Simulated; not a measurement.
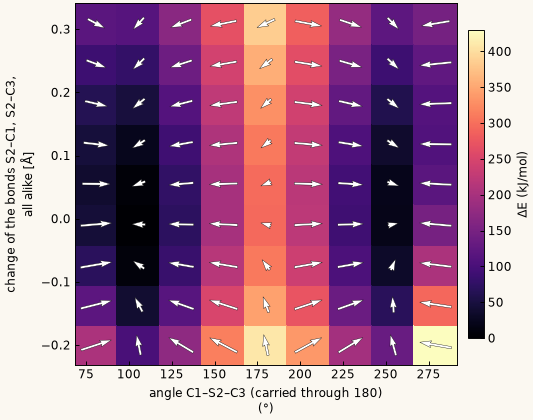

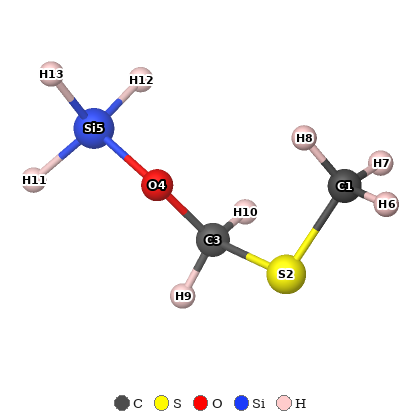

Energy landscape of C₂H₈OSSi, SMILES CSCO[SiH3]. 
- First axis: angle C1–S2–C3 (carried through 180). Second axis: change of the bonds S2–C1, S2–C3, all alike.
- Nothing is relaxed (all other coordinates rigid).
- Grid: 9 × 9 points.
- Points are written as (first, second).
- All energies are given in kJ/mol relative to the lowest grid point.
- Energies and slopes of some neighbouring points disagree (a jump in structure or state, or too coarse a mesh).
- The calculation used an electronic-structure code, RKS PBE-D4/def2-SVP.

The picture shows one coloured cell a grid point, arrows along the force (downhill), their lengths compressed. The second picture is the structure at the lowest point.

### What does the map say about the system?

The lowest grid point is at (105.7°, −0.009 Å). Some other grid points that lie below all their computed neighbours, which need not make them true minima: (254.3°, −0.009 Å) (19 kJ/mol higher). The highest grid point, (279.1°, −0.200 Å), lies 429 kJ/mol above the lowest.

Grid values (kJ/mol):

```csv
"second ↓, first →",80.9,105.7,130.5,155.2,180.0,204.8,229.5,254.3,279.1
0.309,117,113,169,268,384,284,180,121,147
0.245,88,79,138,244,356,262,151,88,125
0.182,63,48,111,223,330,242,126,59,111
0.118,46,23,90,207,309,227,105,36,108
0.055,38,6,76,198,296,219,93,22,118
−0.009,45,0,72,199,294,221,90,19,148
−0.073,70,10,83,215,309,237,103,32,204
−0.136,120,40,114,251,344,273,135,67,293
−0.200,203,100,173,315,409,336,196,134,429
```

Each point was launched as `dft run input.yaml --threads 1 --pin off --max-ram 2560MiB --backend cpu --events-out ev --progress --plain --runs-dir out`. Time for the 81 points that were run: 12 min on 1 thread of Arm Neoverse V1, with other jobs on the host.
